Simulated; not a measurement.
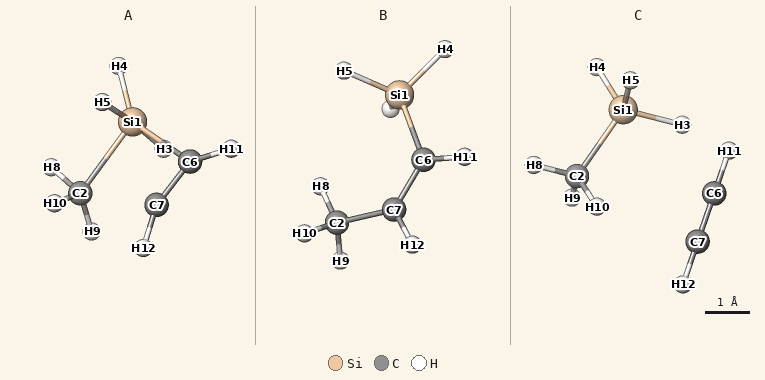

Three geometries of C3H8Si: a saddle point and the two minima that it joins, in shuffled order. The picture is a ball-and-stick view, seen at a tilt. Sticks join atoms that are closer than about 1.2 times the sum of their covalent radii (a little more with hydrogen).

Stationary points at PBE0-D4/def2-TZVP, single-point energies with CCSD(T)/CBS, r2SCAN0-D4, wB97M-V, SPW92 (LDA), BHLYP-D4, RPA@PBE (def2-TZVPP where no basis is named). The energies are electronic, without zero-point or thermal terms, and both ends are the minima reached downhill from the saddle, with any fragments still in contact. CCSD(T)/CBS stands for a frozen-core estimate: MP2 correlation extrapolated from def2-TZVPP and def2-QZVPP, CCSD(T) minus MP2 from the smaller set.

### Identify the saddle point and describe the reaction.

Frame A is the saddle point. Counted by bonded pieces, C holds CH₆Si + C₂H₂ and B holds C₃H₈Si. From C over the saddle to B, bonds form: Si1–C6 (3.78 → 1.99 → 1.86 Å), C2–C7 (4.08 → 2.11 → 1.49 Å). A bond breaks: Si1–C2 (1.87 → 2.04 → 3.30 Å). The saddle has one imaginary mode, 639i cm⁻¹. With CCSD(T)/CBS the barrier is 72.8 kcal/mol from C and 107.9 kcal/mol from B, and B lies 35.0 kcal/mol below C.

```
      level  barrier from C (kcal/mol)  barrier from B (kcal/mol)  B less C (kcal/mol)
CCSD(T)/CBS                       72.8                      107.9                −35.0
 r2SCAN0-D4                       66.9                      107.9                −41.0
    wB97M-V                       70.0                      106.6                −36.6
SPW92 (LDA)                       48.8                       96.5                −47.7
   BHLYP-D4                       77.6                      116.2                −38.6
    RPA@PBE                       72.5                      107.2                −34.7
```

Against CCSD(T)/CBS, RPA@PBE comes closest on the barrier from C (−0.4 kcal/mol) and SPW92 (LDA) misses most (−24.0 kcal/mol).

Limits of the set-up: the start holds two separate molecules, 2.9 Å apart at their closest, whose relative position is a soft coordinate.

Time and hardware: 18 of the runs behind this (inputs of 12 atoms) took 1.1 s to 2.1 min of wall time each (median 4.1 s), on 4 threads (processor not recorded). Of these: BHLYP-D4/def2-TZVPP (3 runs), 2 to 2.5 s each; r2SCAN0-D4/def2-TZVPP (3 runs), 3.4 to 4.1 s each; wB97M-V/def2-TZVPP (3 runs), 7 to 8 s each; PBE0-D4/def2-TZVP vibrational analysis (3 runs), 82 s to 2.1 min each. Each time covers all that its run computed. The program was a development build.
